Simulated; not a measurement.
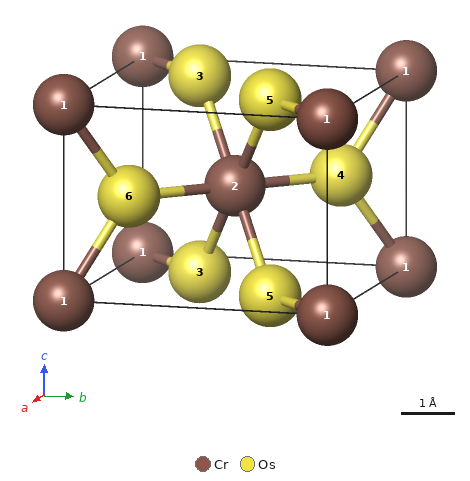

The structure (ball-and-stick view of the cell of the calculation, seen slightly off an axis; atoms are numbered from 1 in the order of the input). Near neighbours in the crystal (not all of them lie inside the picture): Cr has 6 Os at 2.28 to 2.35 Å; Os has 3 Cr at 2.28 to 2.35 Å.

## Single-point calculation of CrOs₂

System: CrOs₂ (P4₂/mnm, 6 atoms in the cell).
Method: DFT, PBE, plane waves, PAW, no spin polarisation.

The structure was made by swapping elements on the sites of another compound; it need not be a known phase. Figures and captions count atoms from 1; the log counts them from 0 in places.

**Output**
```
Engine: dft, aarch64-unknown-linux-gnu
Pseudopotentials: kind: paw
Pseudopotential: Cr, paw, valence charge 14, recommended cutoff 420 eV (normal), Cr.paw
Pseudopotential: Os, paw, valence charge 16, recommended cutoff 420 eV (normal), Os.paw
Functional definition: PBE
  parameter kappa = 0.804
  parameter beta = 0.06672455060314922
  exchange = pbe_x(kappa = kappa, mu = beta*pi^2/3)
  correlation = pbe_c(beta = beta)
Crystal: 6 atoms, lattice volume = 102.251 Å³
Basis set: ecut = 420 eV, 2029 PW (Γ), exchange–correlation on 100×100×72 points (8 copies of the dense FFT grid, shifted against one another)
Bands: 56, of which v1, the nominal top of the filled ones, is band 46 counted from 1 (45 counted from 0)
Symmetry: 16 space group operations
Space group: P42/mnm (ITA 136), of the structure as read, at distance tolerance 4.7e-5 Å
k-points: 90 of 640
Non-local potential: Cr, projectors of the file, l = 0: 3, l = 1: 2, l = 2: 3, l = 3: 1
Non-local potential: Os, projectors of the file, l = 0: 3, l = 1: 2, l = 2: 2, l = 3: 1
PAW form: soft (Blöchl's): semilocal exchange-correlation on the pseudo side does not see the compensation charge
PAW one-centre angular grid: Cr, 590 points (default); XC on 64 Gauss nodes
PAW one-centre angular grid: Os, 590 points (default); XC on 64 Gauss nodes
Initial density: superposition of atomic densities (neutral atoms: chi_scale 0, normalization atom), corrected by the library's trained network
Initial wavefunctions: pseudopotential atomic-orbital guess
Functional: x = pbe(κ = 0.804, μ = 0.2195149727645171), c = pbe(β = 0.06672455060314922)
SCF iter   1: F=—  HF=-52283.330129 eV  |F-HF|=—  |Δ(HF+E_count)|=         —  Δρ=9.53e-3  dr2=3.64e-2  ethr=1.77e-3  ⟨swp⟩=4.7  Hψ=15486  notcnv=0
preconditioner: auto → Kerker (q_TF=auto, 2.681 Å⁻¹)  [metal: Δε(μ)=0.010 eV  Ē_g=4.136 eV  σ=0.100 eV  W_gap=0.06  n_scr=30 (ndim 8)  ℏωp=24.4 eV  f_vac=0.000  D(μ)=8.06/eV (n_scr^D=88)]
SCF iter   2: F=—  HF=-52283.324895 eV  |F-HF|=—  |Δ(HF+E_count)|=   5.23e-3  Δρ=4.48e-3  dr2=7.48e-3  ethr=3.96e-5  ⟨swp⟩=2.0  Hψ=6697  notcnv=0  defer=1
SCF iter   3: F=—  HF=-52283.324630 eV  |F-HF|=—  |Δ(HF+E_count)|=   2.65e-4  Δρ=8.96e-4  dr2=4.28e-4  ethr=8.14e-6  ⟨swp⟩=2.3  Hψ=7343  notcnv=0  defer=1
SCF iter   4: F=—  HF=-52283.324712 eV  |F-HF|=—  |Δ(HF+E_count)|=   8.23e-5  Δρ=1.96e-4  dr2=5.17e-5  ethr=4.65e-7  ⟨swp⟩=2.3  Hψ=8386  notcnv=0  defer=1
SCF iter   5: F=—  HF=-52283.324719 eV  |F-HF|=—  |Δ(HF+E_count)|=   7.19e-6  Δρ=7.31e-5  dr2=4.32e-6  ethr=5.62e-8  ⟨swp⟩=2.0  Hψ=6507  notcnv=0  defer=1
SCF iter   6: F=—  HF=-52283.324719 eV  |F-HF|=—  |Δ(HF+E_count)|=   4.20e-7  Δρ=2.11e-5  dr2=4.87e-7  ethr=4.70e-9  ⟨swp⟩=2.3  Hψ=6949  notcnv=0  defer=1
SCF iter   7: F=-52283.324719 eV  HF=-52283.324719 eV  |F-HF|=3.34e-8  |Δ(HF+E_count)|=   3.99e-8  Δρ=6.34e-6  dr2=4.70e-8  ethr=1.09e-10  ⟨swp⟩=7.8  Hψ=17053  notcnv=0
SCF 1 converged in 7 iterations: F = -52283.324719 eV  dr2 = 4.70e-8
  greatest PAW one-centre occupation: 1.000 electrons in one spin orbital (limit 2), on the Cr atom at site 1 (counted from 0), in its partial waves of l = 0
```

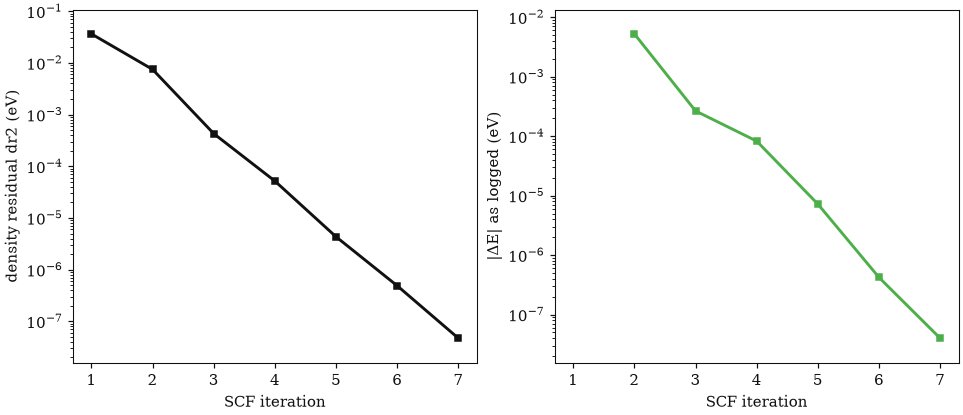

Convergence of the self-consistent field: density residual dr2 and size of the energy change against the SCF iteration. The residual falls at every step.

```
SCF converged after 7 iterations
Free energy (F): -52283.324719 eV
Harris-Foulkes:  -52283.324719 eV  (|F-HF|=3.34e-8)
Internal energy: -52283.284613 eV  (E = F + TS)
E sigma→0 (E₀):  -52283.304666 eV
Entropy (-TS):   -0.040106 eV (-6.684 meV/atom)
Fermi energy:    17.470024 eV
--- Per-component energies (eV) ---
  E_band       = -1103.679355
  E_kinetic    = 2938.109127
  E_local      = -8160.795865  (includes V_loc(G=0)·N_el)
  E_nonlocal   = 155.844144
  E_hartree    = 3385.029794
  E_xc         = -1339.014986
  E_vxc        = -1482.654024  (∫ρ·V_xc dr)
  E_paw        = -38441.262400  (= ΣΔE_a)
  E_vpaw       = -1324.236658  (= ΣTr[D̂ρ^β])
  E_aug_tail   = -0.000147  (compensation charges beyond the density's cutoff)
  E_ewald      = -10821.194280
  E_smearing   = -0.040106  (= −TS)
  E_closure    = 0.000000  (closes the sum)
  Σ components = -52283.324719   (vs F -52283.324719, Δ=0.00e0)
--- Forces (eV/Å), atoms counted from 1 ---
  atom   1  Cr     0.00000000    -0.00000000     0.00000000
  atom   2  Cr     0.00000000     0.00000000     0.00000000
  atom   3  Os    -0.00081161    -0.00081161     0.00000000
  atom   4  Os     0.00081161    -0.00081161     0.00000000
  atom   5  Os     0.00081161     0.00081161     0.00000000
  atom   6  Os    -0.00081161     0.00081161     0.00000000
  max |Σ_I F_I| component: 7.81e-18 eV/Å
--- Stress (GPa, compression-positive) ---
       -0.026508       0.000000       0.000000
        0.000000      -0.026508       0.000000
        0.000000       0.000000      -0.017086
  P = ⅓ Tr σ = -0.0234 GPa (-0.234 kbar)
--- Band table (eV; the first three rows and the last of 90) ---
  k-point 0: bands = ["-68.5033", "-68.4932", "-68.4866", "-68.4866", "-54.3105", "-54.3029", "-28.2403", "-28.2057", "-28.2057", "-28.1709", "-28.1015", "-27.9593", "-27.9114", "-27.8767", "-27.8767", "-27.8641", "-27.8641", "-27.8198", "-25.7169", "-25.7169", "-25.5827", "-25.5584", "-25.5584", "-25.5026", "9.3651", "11.9961", "12.6903", "12.8503", "12.8503", "13.2766", "13.2898", "13.2898", "13.8792", "14.3248", "14.5618", "14.8869", "15.0333", "15.7854", "15.7854", "15.9019", "16.2732", "16.2732", "16.6967", "16.8888", "16.8888", "17.0346", "18.0040", "18.3191", "18.3912", "18.3912", "18.4738", "19.3287", "19.8698", "19.8698", "20.0444", "20.3753"]
  k-point 1: bands = ["-68.5030", "-68.4934", "-68.4866", "-68.4866", "-54.3105", "-54.3033", "-28.2556", "-28.2026", "-28.2026", "-28.1864", "-28.0783", "-27.9457", "-27.9090", "-27.8874", "-27.8874", "-27.8649", "-27.8649", "-27.8219", "-25.7084", "-25.7084", "-25.5852", "-25.5578", "-25.5578", "-25.5084", "9.5016", "12.0214", "12.6991", "12.6991", "12.7459", "13.3912", "13.5949", "13.5949", "13.7712", "14.1191", "14.4368", "15.1368", "15.1940", "15.3899", "15.6007", "15.6007", "16.2645", "16.2645", "17.0316", "17.0316", "17.0499", "17.1908", "18.0339", "18.2808", "18.3497", "18.3497", "18.5606", "19.3362", "19.8610", "19.8610", "19.8992", "20.2211"]
  k-point 2: bands = ["-68.5021", "-68.4939", "-68.4866", "-68.4866", "-54.3104", "-54.3043", "-28.2821", "-28.2205", "-28.1940", "-28.1940", "-28.0297", "-27.9183", "-27.9148", "-27.9148", "-27.9023", "-27.8678", "-27.8678", "-27.8282", "-25.6872", "-25.6872", "-25.5910", "-25.5559", "-25.5559", "-25.5242", "9.8975", "12.0792", "12.5882", "12.5882", "12.8840", "13.5938", "13.7157", "13.8222", "14.1257", "14.1257", "14.1480", "14.7006", "15.2564", "15.2564", "15.5562", "15.5727", "16.1407", "16.1407", "17.1051", "17.3496", "17.3496", "17.5536", "17.9933", "18.2015", "18.2590", "18.2590", "18.7816", "19.3487", "19.4804", "19.7071", "19.7071", "19.7787"]
  k-point 89: bands = ["-68.4974", "-68.4974", "-68.4866", "-68.4866", "-54.3087", "-54.3087", "-28.3111", "-28.3111", "-28.1654", "-28.1654", "-28.0208", "-28.0208", "-27.8928", "-27.8928", "-27.8548", "-27.8548", "-27.8546", "-27.8546", "-25.6404", "-25.6404", "-25.5863", "-25.5863", "-25.5454", "-25.5454", "11.8601", "11.8601", "12.9606", "12.9606", "13.0822", "13.0822", "13.5171", "13.5171", "13.6912", "13.6912", "14.6219", "14.6219", "15.9928", "15.9928", "16.2653", "16.2653", "16.7478", "16.7478", "16.8894", "16.8894", "17.3746", "17.3746", "18.0767", "18.0767", "18.0917", "18.0917", "18.2654", "18.2654", "18.8235", "18.8235", "18.9999", "18.9999"]
```

This output came from the following input.

**Input**
```yaml
crystal:
  lattice:
    - [5.2070075386, 0.0, 0.0]
    - [0.0, 5.2070075386, 0.0]
    - [0.0, 0.0, 3.7712980701]
  atoms:
    - { symbol: Cr, position: [0.0, 0.0, 0.0] }
    - { symbol: Cr, position: [0.5, 0.5, 0.5] }
    - { symbol: Os, position: [0.3094750789, 0.3094750789, 0.0] }
    - { symbol: Os, position: [0.1905249211, 0.8094750789, 0.5] }
    - { symbol: Os, position: [0.6905249211, 0.6905249211, 0.0] }
    - { symbol: Os, position: [0.8094750789, 0.1905249211, 0.5] }
basis:
  ecutwfc: 420
  ecutrho_ratio: 8
kpoints:
  mp_grid: { grid: [8, 8, 10] }
hamiltonian:
  xc: pbe
scf:
  occupations: { method: gaussian, width: 0.1 }
output:
  forces: true
  eigenvalues: true
  stress: true
accuracy: low
```

Launch command:
```bash
dft run input.yaml --threads 1 --pin off --max-ram 2560MiB --backend cpu --events-out ev --progress --plain --runs-dir out
```

**Results in brief**

```tsv
quantity	value
outcome	converged
space group (tolerance 0.01 Å)	P4₂/mnm (136)
electrons treated	92
free energy	−52283.3247 eV
Fermi energy	17.470 eV
gap on the k-point mesh	none (metallic)
pressure	−0.02 GPa
largest force (length of the vector)	0.001 eV/Å
hardware	1 thread of Arm Neoverse V1, 24 GiB of memory available, shared host
wall time	27 s
peak memory	0.65 GiB
```

Settings chosen away from the usual ones: accuracy set to low; basis.ecutrho_ratio set to 8. These settings are looser than, or depart from, a standard set-up, so the numbers are not reference values for this system. The input asks for low accuracy. The run has no spin polarisation, so a magnetic state may lie lower. Spin–orbit coupling is left out, which matters for Os.
